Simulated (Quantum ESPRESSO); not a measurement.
**Easy axis of FePt (c/a = 1.404) with Quantum ESPRESSO**

Aim: the energy of FePt (c/a = 1.404) with its moments along several crystal axes.

Main program and level: Quantum ESPRESSO 7.5; PBE; plane waves with PseudoDojo 0.4.1 SR PBE standard potentials, then spin–orbit coupling on the fully relativistic files of the same set.

### 1. Set-up

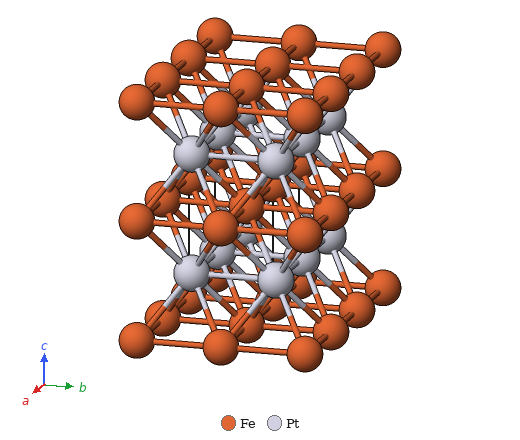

The cell as given, slightly off an axis (iron orange, platinum light grey). 3×2×2 cells are drawn. Some periodic images of atoms are drawn too.

The lattice constants were typed from memory of published values and not checked against a source; the cell is strained from them at fixed volume.

### 2. Collinear run on scalar-relativistic files

Contents of pw.in:

```
&CONTROL
  calculation = 'scf'
  prefix = 'pwscf'
  outdir = './tmp'
  pseudo_dir = './pseudo'
  disk_io = 'low'
/
&SYSTEM
  ibrav = 0
  celldm(1) = 8
  nat = 2
  ntyp = 2
  ecutwfc = 76
  nbnd = 26
  occupations = 'smearing'
  smearing = 'fd'
  degauss = 0.00367493
  nspin = 2
  starting_magnetization(1) = 0.175
  starting_magnetization(2) = 0
/
&ELECTRONS
  conv_thr = 4d-11
  electron_maxstep = 150
  mixing_beta = 0.3
/
ATOMIC_SPECIES
Fe     55.8450 Fe.upf
Pt    195.0840 Pt.upf
CELL_PARAMETERS alat
   0.6370595106028    0.0000000000000    0.0000000000000
   0.0000000000000    0.6370595106028    0.0000000000000
   0.0000000000000    0.0000000000000    0.8946105203438
ATOMIC_POSITIONS crystal
Fe      0.0000000000    0.0000000000    0.0000000000
Pt      0.5000000000    0.5000000000    0.5000000000
K_POINTS automatic
10 10 10 0 0 0
```

Command:

```console
$ OMP_NUM_THREADS=1 mpirun -n 4 pw.x -nk 4 -in pw.in > pw.out
```

Log:

```text
Program PWSCF v.7.5 starts

     Message from routine setup:
     using ibrav=0 with symmetry is DISCOURAGED, use correct ibrav instead

     K-points division:     npool     =       4
     Subspace diagonalization in iterative solution of the eigenvalue problem:

     G-vector sticks info
     --------------------
     sticks:   dense  smooth     PW     G-vecs:    dense   smooth      PW
     Sum         633     633    193                16647    16647    2863

     Using Slab Decomposition

     bravais-lattice index     =            0
     lattice parameter (alat)  =       8.0000  a.u.
     unit-cell volume          =     185.8934 (a.u.)^3
     number of atoms/cell      =            2
     number of atomic types    =            2
     number of electrons       =        34.00
     number of Kohn-Sham states=           26
     kinetic-energy cutoff     =      76.0000  Ry
     charge density cutoff     =     304.0000  Ry
     scf convergence threshold =      4.0E-11
     mixing beta               =       0.3000
     number of iterations used =            8  plain     mixing
     Exchange-correlation= PBE
                           (   1   4   3   4   0   0   0)

     celldm(1)=   8.000000  celldm(2)=   0.000000  celldm(3)=   0.000000
     celldm(4)=   0.000000  celldm(5)=   0.000000  celldm(6)=   0.000000

     crystal axes: (cart. coord. in units of alat)
               a(1) = (   0.637060   0.000000   0.000000 )
               a(2) = (   0.000000   0.637060   0.000000 )
               a(3) = (   0.000000   0.000000   0.894611 )

     reciprocal axes: (cart. coord. in units 2 pi/alat)
               b(1) = (  1.569712  0.000000  0.000000 )
               b(2) = (  0.000000  1.569712  0.000000 )
               b(3) = (  0.000000  0.000000  1.117805 )

     PseudoPot. # 1 for Fe read from file:
     Fe.upf
     Pseudo is Norm-conserving + core correction, Zval = 16.0
     Generated using ONCVPSP code by D. R. Hamann
     Using radial grid of 1426 points,  6 beta functions with:
                l(1) =   0
                l(2) =   0
                l(3) =   1
                l(4) =   1
                l(5) =   2
                l(6) =   2

     PseudoPot. # 2 for Pt read from file:
     Pt.upf
     Pseudo is Norm-conserving + core correction, Zval = 18.0
     Generated using ONCVPSP code by D. R. Hamann
     Using radial grid of 1374 points,  8 beta functions with:
                l(1) =   0
                l(2) =   0
                l(3) =   1
                l(4) =   1
                l(5) =   2
                l(6) =   2
                l(7) =   3
                l(8) =   3

     atomic species   valence    mass     pseudopotential
     Fe               16.00    55.84500     Fe( 1.00)
     Pt               18.00   195.08400     Pt( 1.00)

     Starting magnetic structure
     atomic species   magnetization
     Fe              0.175
     Pt              0.000

     16 Sym. Ops., with inversion, found

   Cartesian axes

     site n.     atom                  positions (alat units)
         1        Fe     tau(   1) = (   0.0000000   0.0000000   0.0000000  )
         2        Pt     tau(   2) = (   0.3185298   0.3185298   0.4473053  )

     number of k points=   126  Fermi-Dirac smearing, width (Ry)=  0.0037

     Number of k-points >= 100: set verbosity='high' to print them.

     Dense  grid:    16647 G-vectors     FFT dimensions: (  30,  30,  40)

     Generating pointlists ...
     new r_m :   0.2619 (alat units)  2.0949 (a.u.) for type    1
     new r_m :   0.2619 (alat units)  2.0949 (a.u.) for type    2

     Initial potential from superposition of free atoms

     starting charge      33.9995, renormalised to      34.0000
     Starting wfcs are   20 randomized atomic wfcs +    6 random wfcs

     Self-consistent Calculation

     iteration #  1     ecut=    76.00 Ry     beta= 0.30
     Davidson diagonalization with overlap
     ethr =  1.00E-02,  avg # of iterations =  4.3

     total energy              =    -510.78307140 Ry
     estimated scf accuracy    <       2.73083936 Ry

     total magnetization       =     1.48 Bohr mag/cell
     absolute magnetization    =     1.57 Bohr mag/cell

     iteration #  2     ecut=    76.00 Ry     beta= 0.30
     Davidson diagonalization with overlap
     ethr =  8.03E-03,  avg # of iterations =  1.9

     total energy              =    -511.42149805 Ry
     estimated scf accuracy    <       7.11206464 Ry

     total magnetization       =     1.65 Bohr mag/cell
     absolute magnetization    =     1.74 Bohr mag/cell

     iteration #  3     ecut=    76.00 Ry     beta= 0.30
     Davidson diagonalization with overlap
     ethr =  8.03E-03,  avg # of iterations =  1.2

     total energy              =    -511.86083508 Ry
     estimated scf accuracy    <       0.34605718 Ry

     total magnetization       =     3.27 Bohr mag/cell
     absolute magnetization    =     3.30 Bohr mag/cell

     [... further iterations left out ...]

     iteration # 12     ecut=    76.00 Ry     beta= 0.30
     Davidson diagonalization with overlap
     ethr =  1.02E-10,  avg # of iterations =  2.4

     total energy              =    -511.89661102 Ry
     estimated scf accuracy    <          6.1E-09 Ry

     total magnetization       =     3.36 Bohr mag/cell
     absolute magnetization    =     3.54 Bohr mag/cell

     iteration # 13     ecut=    76.00 Ry     beta= 0.30
     Davidson diagonalization with overlap
     ethr =  1.80E-11,  avg # of iterations =  2.0

     total energy              =    -511.89661103 Ry
     estimated scf accuracy    <          9.2E-10 Ry

     total magnetization       =     3.36 Bohr mag/cell
     absolute magnetization    =     3.54 Bohr mag/cell

     iteration # 14     ecut=    76.00 Ry     beta= 0.30
     Davidson diagonalization with overlap
     ethr =  2.72E-12,  avg # of iterations =  2.0

     total energy              =    -511.89661103 Ry
     estimated scf accuracy    <          1.6E-10 Ry

     total magnetization       =     3.36 Bohr mag/cell
     absolute magnetization    =     3.54 Bohr mag/cell

     iteration # 15     ecut=    76.00 Ry     beta= 0.30
     Davidson diagonalization with overlap
     ethr =  4.73E-13,  avg # of iterations =  1.8

     Magnetic moment per site  (integrated on atomic sphere of radius R)
     atom   1 (R=0.262)  charge= 14.7359  magn=  3.0421
     atom   2 (R=0.262)  charge= 15.8450  magn=  0.3856

     End of self-consistent calculation

     Number of k-points >= 100: set verbosity='high' to print the bands.

     the Fermi energy is    20.7218 ev

!    total energy              =    -511.89661103 Ry
     estimated scf accuracy    <          1.5E-11 Ry
     smearing contrib. (-TS)   =      -0.00054697 Ry
     internal energy E=F+TS    =    -511.89606406 Ry

     The total energy is F=E-TS. E is the sum of the following terms:
     one-electron contribution =    -162.20065486 Ry
     hartree contribution      =     102.66873090 Ry
     xc contribution           =     -83.18952433 Ry
     ewald contribution        =    -369.17461577 Ry

     total magnetization       =     3.36 Bohr mag/cell
     absolute magnetization    =     3.54 Bohr mag/cell

     convergence has been achieved in  15 iterations

=------------------------------------------------------------------------------=
   JOB DONE.
=------------------------------------------------------------------------------=
```

Run time: 49 s. Hardware: 4 MPI ranks of Arm Neoverse V2, shared host; peak memory 0.44 GiB; 3.3 min of CPU time.

Spin moment in the atom's sphere by atom:

| atom | spin moment in the atom's sphere (μB) |
| --- | --- |
| Fe1 | 3.04 |
| Pt2 | 0.39 |

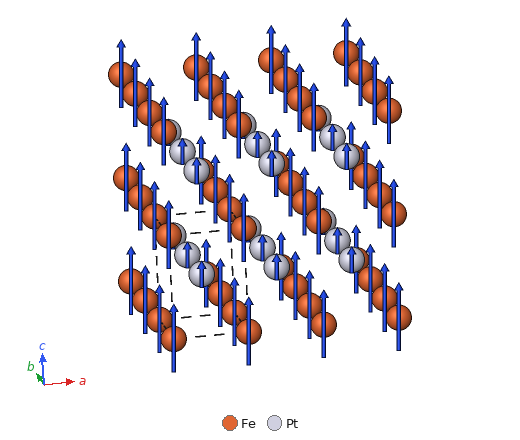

Spin moment in the atom's sphere as arrows, the longest 3.04 μB. Up and down stand for the sign. Arrows give size and sign along the axis of quantisation, drawn up and down the page. Each arrow also spans its atom, so small moments look longer than they are. 3×3×2 cells are drawn. Some periodic images of atoms are drawn too.

Numbers from this step:

```
smearing term TS       : 0.007442 eV
magnetization          : 3.355 μB
absolute magnetization : 3.543 μB
final state            : ferromagnetic
```

### 3. One pass along [001] on 10×10×10

Each pass runs in a folder of its own that holds a copy of a collinear save from that input. The collinear spin density is turned to the axis, and its potential is diagonalised once with spin–orbit coupling on fully relativistic PseudoDojo files; the sums over occupied states, with the smearing term, are then compared.

Contents of pass.in:

```
&CONTROL
  calculation = 'nscf'
  prefix = 'pwscf'
  outdir = './tmp'
  pseudo_dir = './pseudo_fr'
  disk_io = 'nowf'
/
&SYSTEM
  ibrav = 0
  celldm(1) = 8
  nat = 2
  ntyp = 2
  ecutwfc = 76
  nbnd = 48
  occupations = 'smearing'
  smearing = 'fd'
  degauss = 0.00367493
  noncolin = .true.
  lspinorb = .true.
  lforcet = .true.
  starting_magnetization(1) = 0.175
  angle1(1) = 0
  angle2(1) = 0
  starting_magnetization(2) = 0
  angle1(2) = 0
  angle2(2) = 0
/
&ELECTRONS
  conv_thr = 4d-11
  electron_maxstep = 150
  mixing_beta = 0.3
  startingpot = 'file'
  startingwfc = 'random'
  diago_thr_init = 1d-09
  diago_full_acc = .true.
/
ATOMIC_SPECIES
Fe     55.8450 Fe.upf
Pt    195.0840 Pt.upf
CELL_PARAMETERS alat
   0.6370595106028    0.0000000000000    0.0000000000000
   0.0000000000000    0.6370595106028    0.0000000000000
   0.0000000000000    0.0000000000000    0.8946105203438
ATOMIC_POSITIONS crystal
Fe      0.0000000000    0.0000000000    0.0000000000
Pt      0.5000000000    0.5000000000    0.5000000000
K_POINTS automatic
10 10 10 0 0 0
```

Command:

```console
$ OMP_NUM_THREADS=1 mpirun -n 4 pw.x -nk 4 -in pass.in > pass.out
```

Log:

```text
[banner, memory and clock lines left out]
Program PWSCF v.7.5 starts

     Fixed quantization axis for GGA:     0.000000    0.000000    1.000000
     Message from routine setup:
     using ibrav=0 with symmetry is DISCOURAGED, use correct ibrav instead

     bravais-lattice index     =            0
     lattice parameter (alat)  =       8.0000  a.u.
     unit-cell volume          =     185.8934 (a.u.)^3
     number of atoms/cell      =            2
     number of atomic types    =            2
     number of electrons       =        34.00
     number of Kohn-Sham states=           48
     kinetic-energy cutoff     =      76.0000  Ry
     charge density cutoff     =     304.0000  Ry
     Exchange-correlation= PBE
                           (   1   4   3   4   0   0   0)
     Noncollinear calculation with spin-orbit

     [... lines left out ...]
     PseudoPot. # 1 for Fe read from file:
     Fe.upf
     Pseudo is Norm-conserving + core correction, Zval = 16.0

     PseudoPot. # 2 for Pt read from file:
     Pt.upf
     Pseudo is Norm-conserving + core correction, Zval = 18.0

     atomic species   valence    mass     pseudopotential
     Fe               16.00    55.84500     Fe( 1.00)
     Pt               18.00   195.08400     Pt( 1.00)

     16 Sym. Ops., with inversion, found

   Cartesian axes

     site n.     atom                  positions (alat units)
         1        Fe     tau(   1) = (   0.0000000   0.0000000   0.0000000  )
         2        Pt     tau(   2) = (   0.3185298   0.3185298   0.4473053  )

     number of k points=   126  Fermi-Dirac smearing, width (Ry)=  0.0037

     Number of k-points >= 100: set verbosity='high' to print them.

     Dense  grid:    16647 G-vectors     FFT dimensions: (  30,  30,  40)

     Generating pointlists ...
     new r_m :   0.2619 (alat units)  2.0949 (a.u.) for type    1
     new r_m :   0.2619 (alat units)  2.0949 (a.u.) for type    2
     Message from routine read_rhog:
     some spin components not found

 -----------
Spin angles Theta, Phi (degree) =   0.0000  0.0000
 -----------

     The potential is recalculated from file :
     [... lines left out ...]
     Starting wfcs are random

     Band Structure Calculation
     Davidson diagonalization with overlap

     ethr =  1.00E-09,  avg # of iterations = 32.7

     End of band structure calculation

     Number of k-points >= 100: set verbosity='high' to print the bands.

     the Fermi energy is    20.7877 ev
     (compare with:    20.7218 eV, computed in scf)
```

Wall time 74 s (4 MPI ranks); peak memory 0.29 GiB.

### 4. One pass along [100] on 10×10×10

pass.in, as its differences from that of step 3:

```diff
@@ -21,6 +21,6 @@
   starting_magnetization(1) = 0.175
-  angle1(1) = 0
+  angle1(1) = 90
   angle2(1) = 0
   starting_magnetization(2) = 0
-  angle1(2) = 0
+  angle1(2) = 90
   angle2(2) = 0
```

Log:

```text
     [... lines left out ...]
Program PWSCF v.7.5 starts
     [... lines left out ...]
     number of atoms/cell      =            2
     [... lines left out ...]
     number of electrons       =        34.00
     number of Kohn-Sham states=           48
     kinetic-energy cutoff     =      76.0000  Ry
     charge density cutoff     =     304.0000  Ry
     [... lines left out ...]
     Noncollinear calculation with spin-orbit
     [... lines left out ...]
      8 Sym. Ops., with inversion, found
     [... lines left out ...]
     number of k points=   216  Fermi-Dirac smearing, width (Ry)=  0.0037
     [... lines left out ...]
Spin angles Theta, Phi (degree) =  90.0000  0.0000
     [... lines left out ...]
     the Fermi energy is    20.7792 ev
     (compare with:    20.7218 eV, computed in scf)
```

It took 2.1 min on 4 MPI ranks; peak memory 0.29 GiB.

### 5. One pass along [001] on 14×14×14

pass.in, as its differences from that of step 4:

```diff
@@ -21,6 +21,6 @@
   starting_magnetization(1) = 0.175
-  angle1(1) = 90
+  angle1(1) = 0
   angle2(1) = 0
   starting_magnetization(2) = 0
-  angle1(2) = 90
+  angle1(2) = 0
   angle2(2) = 0
@@ -47,2 +47,2 @@
 K_POINTS automatic
-10 10 10 0 0 0
+14 14 14 0 0 0
```

Log:

```text
     [... lines left out ...]
Program PWSCF v.7.5 starts
     [... lines left out ...]
     number of atoms/cell      =            2
     [... lines left out ...]
     number of electrons       =        34.00
     number of Kohn-Sham states=           48
     kinetic-energy cutoff     =      76.0000  Ry
     charge density cutoff     =     304.0000  Ry
     [... lines left out ...]
     Noncollinear calculation with spin-orbit
     [... lines left out ...]
     16 Sym. Ops., with inversion, found
     [... lines left out ...]
     number of k points=   288  Fermi-Dirac smearing, width (Ry)=  0.0037
     [... lines left out ...]
Spin angles Theta, Phi (degree) =   0.0000  0.0000
     [... lines left out ...]
     the Fermi energy is    20.7873 ev
     (compare with:    20.7218 eV, computed in scf)
```

It took 2.7 min on 4 MPI ranks; peak memory 0.29 GiB.

### 6. One pass along [100] on 14×14×14

pass.in, as its differences from that of step 5:

```diff
@@ -21,6 +21,6 @@
   starting_magnetization(1) = 0.175
-  angle1(1) = 0
+  angle1(1) = 90
   angle2(1) = 0
   starting_magnetization(2) = 0
-  angle1(2) = 0
+  angle1(2) = 90
   angle2(2) = 0
```

Log:

```text
     [... lines left out ...]
Program PWSCF v.7.5 starts
     [... lines left out ...]
     number of atoms/cell      =            2
     [... lines left out ...]
     number of electrons       =        34.00
     number of Kohn-Sham states=           48
     kinetic-energy cutoff     =      76.0000  Ry
     charge density cutoff     =     304.0000  Ry
     [... lines left out ...]
     Noncollinear calculation with spin-orbit
     [... lines left out ...]
      8 Sym. Ops., with inversion, found
     [... lines left out ...]
     number of k points=   512  Fermi-Dirac smearing, width (Ry)=  0.0037
     [... lines left out ...]
Spin angles Theta, Phi (degree) =  90.0000  0.0000
     [... lines left out ...]
     the Fermi energy is    20.7832 ev
     (compare with:    20.7218 eV, computed in scf)
```

Elapsed: 4.8 min, on 4 MPI ranks; peak memory 0.29 GiB; 19 min of CPU time.

### 7. The smearing term

The sum of energies times occupations is what pw.x prints as eband (for fewer than 100 k points). With Fermi–Dirac smearing the quantity to compare holds −TS as well, computed here from the energies and weights in the run's XML file (meV a cell, from the first axis, mesh 14×14×14):

| axis | plain sum | −TS | free energy |
| --- | --- | --- | --- |
| [001] | 0.0000 | 0.0000 | 0.0000 |
| [100] | 3.0488 | -0.0816 | 2.9672 |

### 8. The axes together

A pass yields neither state nor moment: for the force theorem these columns are the collinear run's. Anisotropy, by row:

| way | mesh | axis | state | energy less the first axis' (meV a primitive cell) | largest spin moment (μB) | CPU time (s) |
| --- | --- | --- | --- | --- | --- | --- |
| force theorem | 10x10x10 | [001] | ferromagnetic | 0 | 3.042 | 295.4 |
| force theorem | 10x10x10 | [100] | ferromagnetic | 3.229 | 3.042 | 491.8 |
| force theorem | 14x14x14 | [001] | ferromagnetic | 0 | 3.042 | 646.5 |
| force theorem | 14x14x14 | [100] | ferromagnetic | 2.967 | 3.042 | 1143 |

### 9. What came out

```
state                                         : ferromagnetic
largest spin moment                           : 3.04 μB
easy axis of those tried, on this mesh        : [001]
energy along [100] less [001] (force theorem) : 2.97 meV a primitive cell, 17 MJ/m³
```

On 14×14×14 the smearing term changes the differences by under a twentieth of the largest. On this mesh the moments prefer [001] among the axes tried. By the force theorem the difference for the second axis goes 3.2 meV on 10×10×10 and 3.0 meV on 14×14×14, settled within a tenth between the last two meshes. Shape anisotropy is not included. The moments were started parallel in the primitive cell; if the crystal orders otherwise, its anisotropy is another. The cutoff lies under the 90 Ry that these files are usually run at.

[Logs and program files are shortened in this print: banners, set-up blocks, solver, clock and traceback lines can be left out without a mark of their own.]

[Logs are printed without paths, hosts, clocks, repeated set-up lines and the standing remarks that a program may print on its own settings, such as how far it seeks lower states.]

[Hosts, paths, dates, database ids (printed as entryN), source tags and the programs' standing remarks are cut or masked in the printed files.]

[Where a cell is said to come from a database of computed structures, the database is the Materials Project.]
